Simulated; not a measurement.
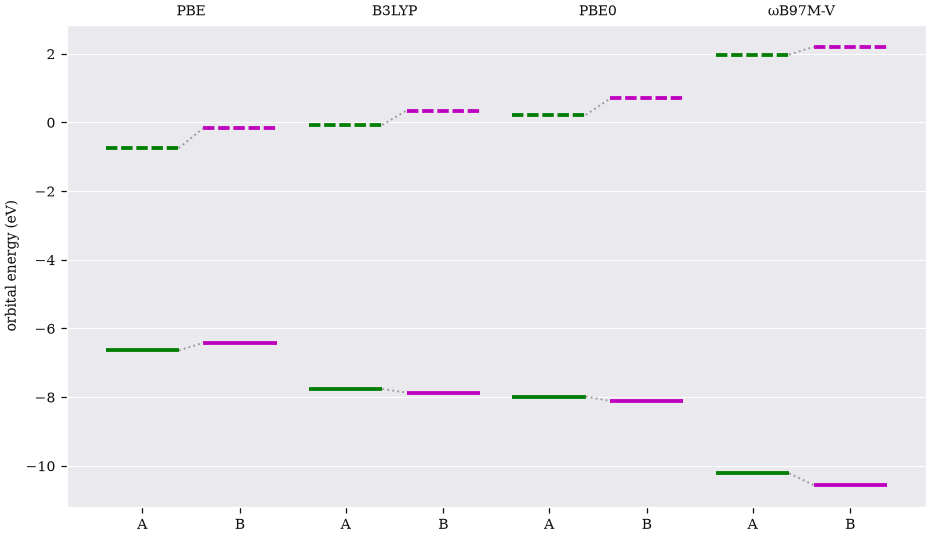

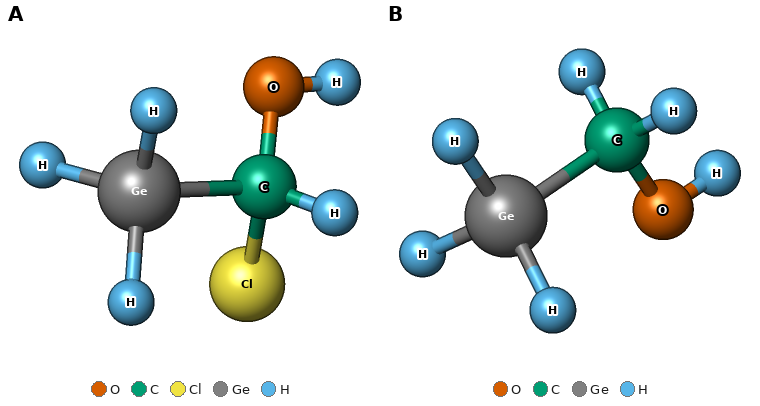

One change: A, CH₅ClGeO (SMILES O[C@H](Cl)[GeH3]), becomes B, CH₆GeO (SMILES O[CH2][GeH3]). Cl on C is replaced by H. HOMO (solid) and LUMO (dashed) computed in def2-TZVPP at PBE0-D4/def2-TZVP geometries, both minima by their frequencies, gas phase. Empty levels above zero depend strongly on the basis.

Question: What does the change do to HOMO and LUMO?

Answer: PBE: the HOMO rises by 0.22 eV, the LUMO rises by 0.58 eV, and the separation goes from 5.89 to 6.25 eV. B3LYP: the HOMO falls by 0.11 eV, the LUMO rises by 0.42 eV, and the separation goes from 7.69 to 8.22 eV. PBE0: the HOMO falls by 0.13 eV, the LUMO rises by 0.48 eV, and the separation goes from 8.20 to 8.81 eV. ωB97M-V: the HOMO falls by 0.34 eV, the LUMO rises by 0.23 eV, and the separation goes from 12.19 to 12.76 eV.

Question: Do the functionals agree on the effect?

Answer: Not on every direction; the HOMO shift lies between −0.34 and 0.22 eV and the LUMO shift between 0.23 and 0.58 eV, while the separations themselves differ by up to 6.5 eV between functionals.
